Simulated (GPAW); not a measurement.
# Eigenchannels: ethenedithiol between two Al chains

The transmission of ethenedithiol between two Al chains is taken apart here into eigenchannels, independent ways through the junction (PBE in GPAW, DZP basis). They are numbered by size at each energy, so that one number can stand for different waves at different energies. The atoms stand where they were built, without relaxation. Both spins are treated alike.

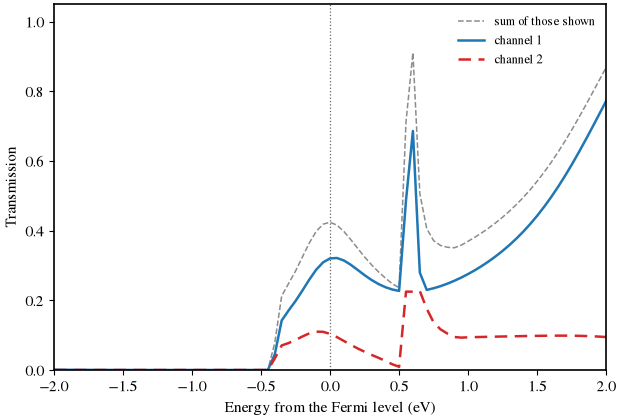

At the Fermi level channel 1, channel 2 and channel 3 pass 0.32, 0.10 and 0.00 of an electron wave for each spin; at low temperature one of them carries about 75 % of the current. The leads are straight, evenly spaced chains, which a free chain of such atoms needn't be.

Unless a measurement is named, the values are calculated.

The run (GPAW, transmission, PBE, LCAO, Al6HCS, 18 atoms, k-mesh 1×1×3, basis dzp, transverse mesh 1×1) took 70 s on 1 thread of Intel Xeon Platinum 8488C (Sapphire Rapids), shared host.
